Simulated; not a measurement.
# Sb2S: one candidate structure

Where does Sb2S go from the start given, anti-cadmium chloride type (R-3m, No. 166)?

Computed with an electronic-structure code (DFT r2SCAN, scalar-relativistic, plane waves, PAW, unless a step's input says otherwise).

## (1) The system as given

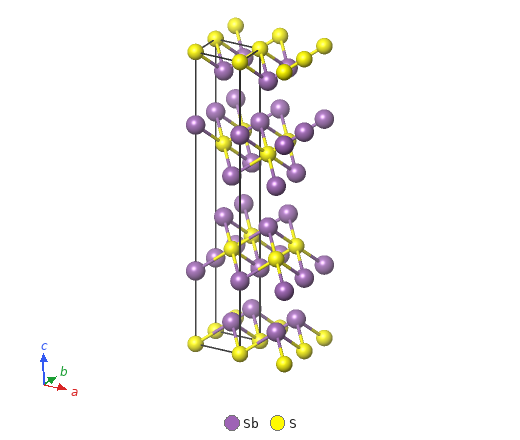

The starting structure, seen slightly off an axis (antimony purple, sulfur yellow). 2×2×1 cells are drawn. Atoms on the faces are drawn again on the opposite ones. The cell drawn here is the conventional one.

Structure file:

```cif
data_structure
_symmetry_space_group_name_H-M 'R-3m:H'
_symmetry_Int_Tables_number 166
_cell_length_a 3.9307
_cell_length_b 3.9307
_cell_length_c 17.8076
_cell_angle_alpha 90.000
_cell_angle_beta 90.000
_cell_angle_gamma 120.000
_cell_volume 238.27
loop_
_atom_site_label
_atom_site_type_symbol
_atom_site_symmetry_multiplicity
_atom_site_Wyckoff_symbol
_atom_site_fract_x
_atom_site_fract_y
_atom_site_fract_z
_atom_site_occupancy
Sb1 Sb 6 c 0.00000 0.00000 0.75000 1
S1 S 3 a 0.00000 0.00000 0.00000 1
```

## (2) A first look at the start

input.yaml

```yaml
crystal:
  lattice:
    - [1.9653520029, 1.1346965079, 5.9358658112]
    - [-1.9653520029, 1.1346965079, 5.9358658112]
    - [0.0, -2.2693930159, 5.9358658112]
  atoms:
    - { symbol: Sb, position: [0.75, 0.75, 0.75] }
    - { symbol: Sb, position: [0.25, 0.25, 0.25] }
    - { symbol: S, position: [0.0, 0.0, 0.0] }
basis:
  ecutwfc: 500
kpoints:
  mp_grid: { grid: [6, 6, 6] }
hamiltonian:
  xc: r2scan
scf:
  occupations: { method: gaussian, width: 0.1 }
  lower_state_search: "off"
output:
  forces: true
  stress: true
  eigenvalues: true
```

Run with:

```bash
> dft run input.yaml --threads 1 --pin off --max-ram 2560MiB --backend cpu --events-out ev --progress --plain --runs-dir out
```

Standard output, shortened:

```text
Warning: RAYON_NUM_THREADS=1 ignored (pool sized by the plan → 1); use --threads N
[...]
Pseudopotentials: kind: paw
Pseudopotential: Sb, paw, valence charge 15, recommended cutoff 500 eV (meta_gga), Sb.paw
Pseudopotential: S, paw, valence charge 6, recommended cutoff 500 eV (meta_gga), S.paw
Functional definition: r2SCAN
[...]
Crystal: 3 atoms, lattice volume = 79.425 Å³
Basis set: ecut = 500 eV, 2013 PW (Γ), FFT grids on a1−a3, a2−a3, a3, exchange–correlation on 120×120×192 points (64 copies of the dense FFT grid, shifted against one another)
Bands: 22, of which v1, the nominal top of the filled ones, is band 18 counted from 1 (17 counted from 0)
Symmetry: 12 space group operations
[...]
SCF converged after 7 iterations
Free energy (F): -13902.304668 eV
[...]
E sigma→0 (E₀):  -13902.294872 eV
Entropy (-TS):   -0.019592 eV (-6.531 meV/atom)
Fermi energy:    9.498768 eV
[...]
--- Forces (eV/Å), atoms counted from 1 ---
  atom   1  Sb    -0.00000000    -0.00000000     2.00856906
  atom   2  Sb    -0.00000000     0.00000000    -2.00856906
  atom   3  S      0.00000000     0.00000000     0.00000000
[...]
--- Stress (GPa, compression-positive) ---
        1.866926       0.000000       0.000000
        0.000000       1.866926      -0.000000
        0.000000      -0.000000       5.385214
  P = ⅓ Tr σ = 3.0397 GPa (30.397 kbar)
--- Band table (eV; the first three rows and the last of 32) ---
[... band rows left out ...]
[...]
```

Wall time 8 s (1 thread of Intel Xeon Platinum 8375C at 2.90GHz (Ice Lake), shared host); peak memory 0.6 GiB.

From the probe: pressure 3.0 GPa, largest force 2.01 eV/Å, gap on this mesh none (metal). With stress or forces this large, a rough relaxation on a coarse mesh goes ahead of the careful one.

(Continued in part 2 of 3.)
